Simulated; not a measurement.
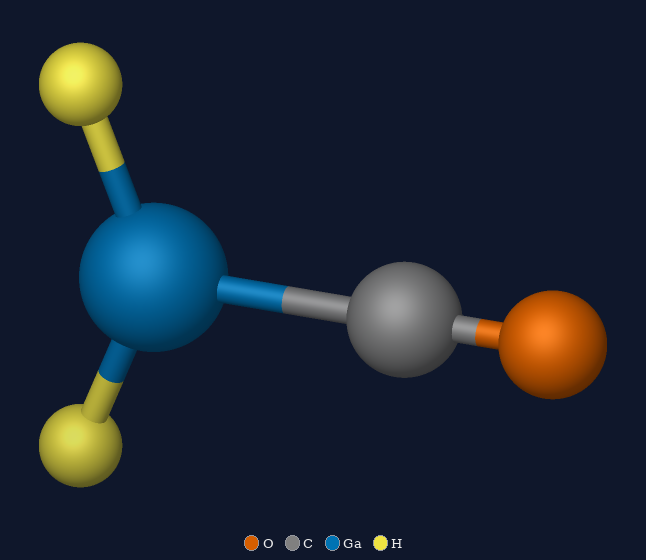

State: neutral, doublet. The computed structure is the end point of a PBE0-D4/def2-TZVP optimisation. No frequency run is at hand to confirm it as a minimum. Level of theory: UHF-CCSD(T), frozen core/def2-TZVPP.

What is the ⟨S²⟩ of the determinant?

0.761.

Estimate the T1 diagnostic.

0.021.

Time and hardware: the CCSD(T)/def2-TZVPP run behind this (5 atoms in its input) took 79 s on 2 threads of Arm Neoverse V1. The host was shared, and the program was a development build.
